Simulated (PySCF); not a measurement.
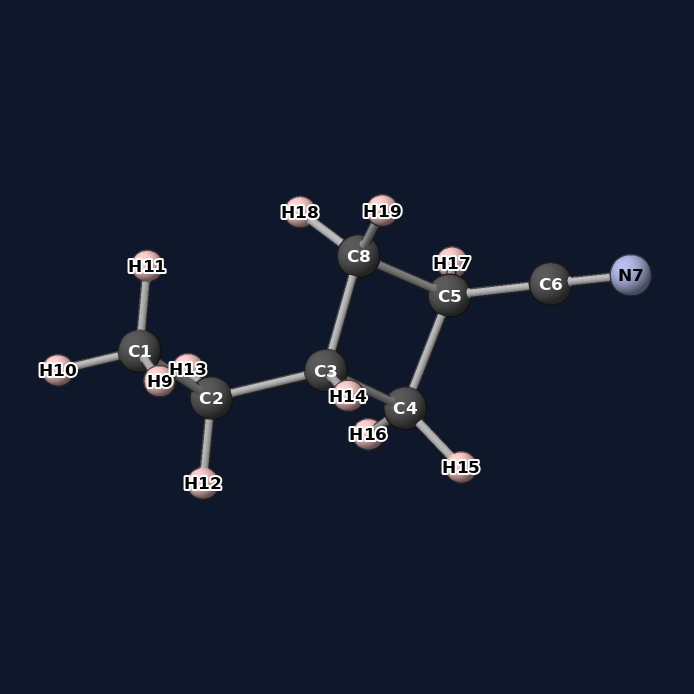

The questions are on ESP-fitted charges. Computed geometry: GFN2-xTB optimisation. No frequency run is at hand to confirm it as a minimum. Method: PBE0/pcSseg-1, gas phase (PySCF 2.14.0).

Give the ESP-fitted charges atom by atom.

```csv
atom,value (e)
C1,−0.30
C2,−0.07
C3,0.36
C4,−0.39
C5,0.21
C6,0.25
N7,−0.45
C8,−0.43
H9,0.07
H10,0.10
H11,0.07
H12,0.02
H13,0.05
H14,0.00
H15,0.12
H16,0.09
H17,0.05
H18,0.13
H19,0.13
```

The PBE0/pcSseg-1 NMR shielding run behind this (19 atoms in its input) took 30 s (wall time) on one thread of Arm Neoverse V2, with a peak memory of 0.85 GiB. The host was shared with other jobs, which can slow a run.
